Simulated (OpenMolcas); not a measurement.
**C$_{2}$H$_{6}$S: single-point calculation (part 1 of 2)**

- system: C$_{2}$H$_{6}$S
- method: CASSCF/ANO-RCC-VDZ, DKH2 (OpenMolcas 26.06)

The geometry comes from this level: PBE0-D4/def2-TZVP.

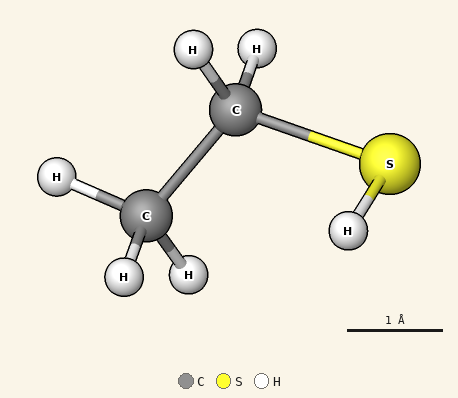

*The structure (ball-and-stick view, seen at a tilt).*

Bond lengths as drawn: C–C 1.51 Å, C–H 1.09 Å, C–S 1.81 Å and H–S 1.34 Å.

## Results in brief

- outcome: converged
- total energy: −477.837093 hartree
- CASSCF energy: −477.837093 hartree
- basis functions: 43
- hardware: 1 thread of Arm Neoverse V2, 24 GiB of memory available, shared host
- wall time: 3.3 s
- peak memory: 0.41 GiB

## The input
```
&GATEWAY
 COORD
 9
 angstrom
 C       -0.681060       0.352580      -0.582130
 C        0.639520      -0.221900      -0.114960
 S        0.539160      -1.132170       1.449440
 H       -1.434960      -0.430450      -0.679020
 H       -0.564240       0.844440      -1.552390
 H       -1.058220       1.094540       0.125580
 H        1.015160      -0.960450      -0.827390
 H        1.403980       0.552440      -0.028340
 H        0.140660      -0.099050       2.209210
 BASIS=ANO-RCC-VDZ
 GROUP=NoSym

&SEWARD

&RASSCF
 FILEORB=$CurrDir/step2.RasOrb
 SPIN=1
 NACTEL=2 0 0
 INACTIVE=16
 RAS2=2
 ORBLISTING=NoCore
 ORBAPPEAR=Compact

&CASVB
```

Command:
```bash
export MOLCAS_MEM=1860
pymolcas step15.input > step15.log
```

## Log
```
--- Start Module: gateway ---

                                              &GATEWAY

                       available to each process: 1.9 GB of memory, 1 thread

++    Symmetry information:
      ---------------------

                    Character Table for C1

                             E
                    a        1  x, y, xy, Rz, z, xz, Ry, yz, Rx, I
--

++    Basis set information:
      ----------------------

      Basis set label: C.ANO-RCC...3S2P.

      Electronic valence basis set:
      ------------------
      Associated Effective Charge   6.000000 au
      Associated Actual Charge      6.000000 au
      Nuclear Model: Point charge

      Shell  nPrim  nBasis  Cartesian Spherical Contaminant
         s      14       3        X
         p       9       2        X

      Basis set label: S.ANO-RCC...4S3P.

      Electronic valence basis set:
      ------------------
      Associated Effective Charge  16.000000 au
      Associated Actual Charge     16.000000 au
      Nuclear Model: Point charge

      Shell  nPrim  nBasis  Cartesian Spherical Contaminant
         s      17       4        X
         p      12       3        X

      Basis set label: H.ANO-RCC...2S.

      Electronic valence basis set:
      ------------------
      Associated Effective Charge   1.000000 au
      Associated Actual Charge      1.000000 au
      Nuclear Model: Point charge

      Shell  nPrim  nBasis  Cartesian Spherical Contaminant
         s       8       2        X
--

++    Molecular structure info:
      -------------------------

                    ************************************************
                    **** Cartesian Coordinates / bohr, angstrom ****
                    ************************************************

     Center  Label                x              y              z                     x              y              z
        1      C1              -1.287017       0.666280      -1.100066             -0.681060       0.352580      -0.582130
        2      C2               1.208518      -0.419330      -0.217243              0.639520      -0.221900      -0.114960
        3      S3               1.018865      -2.139491       2.739045              0.539160      -1.132170       1.449440
        4      H4              -2.711681      -0.813433      -1.283162             -1.434960      -0.430450      -0.679020
        5      H5              -1.066259       1.595760      -2.933592             -0.564240       0.844440      -1.552390
        6      H6              -1.999746       2.068381       0.237312             -1.058220       1.094540       0.125580
        7      H7               1.918374      -1.814987      -1.563540              1.015160      -0.960450      -0.827390
        8      H8               2.653138       1.043960      -0.053555              1.403980       0.552440      -0.028340
        9      H9               0.265809      -0.187177       4.174802              0.140660      -0.099050       2.209210

                    ***************************************
                    *    InterNuclear Distances / bohr    *
                    ***************************************

               1 C1            2 C2            3 S3            4 H4            5 H5            6 H6
    1 C1       0.000000
    2 C2       2.861052        0.000000
    3 S3       5.284715        3.425574        0.000000
    4 H4       2.062218        4.081600        5.643895        0.000000
    5 H5       2.067483        4.075997        7.104833        3.351946        0.000000
    6 H6       2.064570        4.085129        5.751249        3.335197        3.339072        0.000000
    7 H7       4.079954        2.065012        4.407568        4.745434        4.734794        5.803041
    8 H8       4.094221        2.062751        4.539143        5.808883        4.736350        4.773193
    9 H9       5.564521        4.498072        2.537720        6.248761        7.448660        5.071894

               7 H7            8 H8            9 H9
    7 H7       0.000000
    8 H8       3.315647        0.000000
    9 H9       6.189452        5.009395        0.000000

                    *******************************************
                    *    InterNuclear Distances / angstrom    *
                    *******************************************

               1 C1            2 C2            3 S3            4 H4            5 H5            6 H6
    1 C1       0.000000
    2 C2       1.514004        0.000000
    3 S3       2.796551        1.812736        0.000000
    4 H4       1.091279        2.159890        2.986621        0.000000
    5 H5       1.094065        2.156925        3.759716        1.773774        0.000000
    6 H6       1.092524        2.161757        3.043430        1.764910        1.766961        0.000000
    7 H7       2.159019        1.092757        2.332385        2.511175        2.505545        3.070837
    8 H8       2.166569        1.091561        2.402011        3.073929        2.506368        2.525865
    9 H9       2.944618        2.380277        1.342903        3.306702        3.941661        2.683931

               7 H7            8 H8            9 H9
    7 H7       0.000000
    8 H8       1.754565        0.000000
    9 H9       3.275317        2.650858        0.000000

                    **************************************
                    *    Valence Bond Angles / degree    *
                    **************************************
                          Atom centers                 Phi
                      2 C2       1 C1       4 H4       110.96
                      2 C2       1 C1       5 H5       110.55
                      2 C2       1 C1       6 H6       111.03
                      4 H4       1 C1       5 H5       108.52
                      4 H4       1 C1       6 H6       107.84
                      5 H5       1 C1       6 H6       107.82
                      1 C1       2 C2       7 H7       110.80
                      1 C1       2 C2       8 H8       111.48
                      7 H7       2 C2       8 H8       106.88

           ***************************************************************
           *              Valence Dihedral Angles / degree               *
           ***************************************************************
                    Atom centers                       Phi1     Phi2     Theta
           4 H4       1 C1       2 C2       7 H7        110.96   110.80    60.31
           4 H4       1 C1       2 C2       8 H8        110.96   111.48   179.22
           5 H5       1 C1       2 C2       7 H7        110.55   110.80   -60.15
           5 H5       1 C1       2 C2       8 H8        110.55   111.48    58.76
           6 H6       1 C1       2 C2       7 H7        111.03   110.80  -179.77
           6 H6       1 C1       2 C2       8 H8        111.03   111.48   -60.87
--

            Nuclear Potential Energy            107.63168102 au

--- Stop Module: gateway /rc=_RC_ALL_IS_WELL_ ---

--- Start Module: seward ---

                                              &SEWARD

                       available to each process: 1.9 GB of memory, 1 thread

               SEWARD will generate:
                  Multipole Moment integrals up to order  2
                  Kinetic Energy integrals
                  Nuclear Attraction integrals (point charge)
                  One-Electron Hamiltonian integrals
                  Velocity integrals
                  Relativistic Douglas-Kroll-Hess integrals:
                    - Parametrization         : EXP
                    - DKH order of Hamiltonian: 2
                    - DKH order of Properties : 0
                         - multipole moment operators
                         - electric potential operators
                         - contact operators
                  Orbital angular momentum around (  0.4948  -1.0244   1.1340 )
                  Velocity quadrupole around (  0.4948  -1.0244   1.1340 )
                  Atomic mean-field integrals
                  Two-Electron Repulsion integrals

                   Integrals are discarded if absolute value <: 1.00E-14
                   Integral cutoff threshold is set to       <: 1.00E-16

            Nuclear Potential Energy            107.63168102 au

      Basis set specifications :
      Symmetry species         a
      Basis functions           43

--- Stop Module: seward /rc=_RC_ALL_IS_WELL_ ---
--- Module seward spent 1 second ---

--- Start Module: rasscf ---

                                              &RASSCF

                       available to each process: 1.9 GB of memory, 1 thread

      Header of the ONEINT file:
      --------------------------

      OrdInt status: non-squared

      Cartesian coordinates in angstrom:
      -----------------------------------------------------
      No.  Label        X            Y            Z
      -----------------------------------------------------
       1   C1        -0.68106000   0.35258000  -0.58213000
       2   C2         0.63952000  -0.22190000  -0.11496000
       3   S3         0.53916000  -1.13217000   1.44944000
       4   H4        -1.43496000  -0.43045000  -0.67902000
       5   H5        -0.56424000   0.84444000  -1.55239000
       6   H6        -1.05822000   1.09454000   0.12558000
       7   H7         1.01516000  -0.96045000  -0.82739000
       8   H8         1.40398000   0.55244000  -0.02834000
       9   H9         0.14066000  -0.09905000   2.20921000
      -----------------------------------------------------
      Nuclear repulsion energy =  107.63168102

++    Wave function specifications:
      -----------------------------

      Number of closed shell electrons          32
      Number of electrons in active shells       2
      Max number of holes in RAS1 space          0
      Max nr of electrons in RAS3 space          0
      Number of inactive orbitals               16
      Number of active orbitals                  2
      Number of secondary orbitals              25
      Spin quantum number                      0.0
      State symmetry                             1
--

++    Orbital specifications:
      -----------------------

      Symmetry species                           1
                                                 a
      Frozen orbitals                            0
      Inactive orbitals                         16
      Active orbitals                            2
      RAS1 orbitals                              0
      RAS2 orbitals                              2
      RAS3 orbitals                              0
      Secondary orbitals                        25
      Deleted orbitals                           0
      Number of basis functions                 43
--

++    CI expansion specifications:
      ----------------------------

      Number of CSFs                             3
      Number of spin combinations                3
      Number of determinants                     4
      Number of root(s) required                 1
      Root chosen for geometry opt.              1
      CI root used                               1

      highest root included in the CI            1
      max. size of the explicit Hamiltonian      3
--

++    Optimization specifications:
      ----------------------------

      RASSCF algorithm: Conventional
      Maximum number of macro iterations       200
      Maximum number of SX iterations          100
      Threshold for RASSCF energy            1.000E-08
      Threshold for max MO rotation          1.000E-01
      Threshold for max BLB element          1.000E-04
      Level shift parameter                  5.000E-01
      Make Quasi-Newton update
--

      The MO-coefficients are taken from the file:
      step2.RasOrb
      Title: RASSCF average (pseudo-natural) orbitals

      Total molecular charge    0.00

      ************************************************************************************************************************
      *                                            Wave function control section                                             *
      ************************************************************************************************************************

                                         RASSCF iterations: Energy and convergence statistics
                                         ----------------------------------------------------

          iter iter root      energy       change     param      element    value   shift minimum  type update hh:mm:ss
 Nr of preliminary CI iterations:   1
        1   1    7    1  -477.81337938    0.00E+00  -1.79E-01*  16  27 1  3.88E-02*  0.05   0.00    SX    NO    0:00:00
        2   1    7    1  -477.81878896   -5.41E-03* -8.46E-02   17  28 1 -1.18E-02*  0.02   0.00    SX    NO    0:00:00
        3   1    7    1  -477.81919274   -4.04E-04*  4.44E-02   16  27 1  2.64E-03*  0.03   0.00    SX    NO    0:00:00
        4   1    7    1  -477.81927642   -8.37E-05* -9.49E-02   17  28 1 -1.21E-03*  0.02   0.00    SX    NO    0:00:00
        5   1    9    1  -477.81977331   -4.97E-04* -8.45E-02   17  32 1 -1.04E-03*  0.01   2.50    LS   YES    0:00:00
        6   1    9    1  -477.82080873   -1.04E-03* -7.88E-02   17  32 1 -1.88E-03*  0.00   2.50    LS   YES    0:00:00
        7   1   11    1  -477.82211774   -1.31E-03* -1.79E-01*  17  32 1 -2.26E-03*  0.00   2.50    QN   YES    0:00:00
        8   1   10    1  -477.82281427   -6.97E-04* -5.96E-02   15  18 1 -3.05E-03*  0.00   0.67    QN   YES    0:00:00
        9   1   10    1  -477.82469475   -1.88E-03* -6.00E-02   15  18 1 -3.22E-03*  0.00   2.50    LS   YES    0:00:00
       10   1    9    1  -477.82614011   -1.45E-03*  7.57E-02   13  18 1  3.97E-03*  0.00   1.77    SX   YES    0:00:00
       11   1   10    1  -477.82864997   -2.51E-03*  1.81E-01*  17  26 1 -3.40E-03*  0.00   2.50    QN   YES    0:00:00
       12   1   12    1  -477.83026024   -1.61E-03*  7.50E-02   17  32 1  6.17E-03*  0.00   0.76    QN   YES    0:00:00
       13   1   10    1  -477.82867403    1.59E-03*  1.25E-01*  17  26 1 -5.07E-03*  0.00  -0.50    QN   YES    0:00:00
       14   1   12    1  -477.83166505   -2.99E-03*  1.49E-01*  17  32 1  6.57E-03*  0.00   2.06    QN   YES    0:00:00
       15   1   16    1  -477.83398591   -2.32E-03* -5.63E-02   17  32 1  8.55E-03*  0.00   1.11    QN   YES    0:00:00
       16   1   11    1  -477.83573873   -1.75E-03* -6.26E-02   13  18 1 -5.27E-03*  0.00   2.50    LS   YES    0:00:00
       17   1   10    1  -477.83677492   -1.04E-03*  2.62E-02   16  27 1  3.79E-03*  0.00   1.43    QN   YES    0:00:00
       18   1    9    1  -477.83705570   -2.81E-04* -1.09E-02   16  18 1 -1.42E-03*  0.00   1.17    QN   YES    0:00:00
       19   1    9    1  -477.83708660   -3.09E-05* -4.15E-03   15  18 1  5.42E-04*  0.00   1.15    QN   YES    0:00:00
       20   1    8    1  -477.83709184   -5.24E-06*  2.20E-03   17  22 1  1.80E-04*  0.00   1.20    QN   YES    0:00:00
       21   1    7    1  -477.83709248   -6.38E-07*  5.46E-04   17  22 1  9.10E-05   0.00   1.17    QN   YES    0:00:00
       22   1    7    1  -477.83709254   -6.77E-08* -1.53E-04   16  18 1  3.53E-05   0.00   1.17    QN   YES    0:00:00
       23   1    6    1  -477.83709256   -1.53E-08* -1.16E-04   17  32 1 -1.08E-05   0.00   1.29    QN   YES    0:00:00
       24   1    6    1  -477.83709257   -6.05E-09  -9.31E-05   17  22 1 -9.61E-06   0.00   1.50    QN   YES    0:00:00
      Convergence after 24 iterations
       25   1    6    1  -477.83709257   -2.35E-09  -9.31E-05   17  22 1 -4.59E-06   0.00   1.50    QN   YES    0:00:00

      ************************************************************************************************************************
                                                      Wave function printout:
                       occupation of active orbitals, and spin coupling of open shells (u,d: Spin up or down)
      ************************************************************************************************************************

      Note: transformation to natural orbitals
      has been made, which may change the order of the CSFs.
```
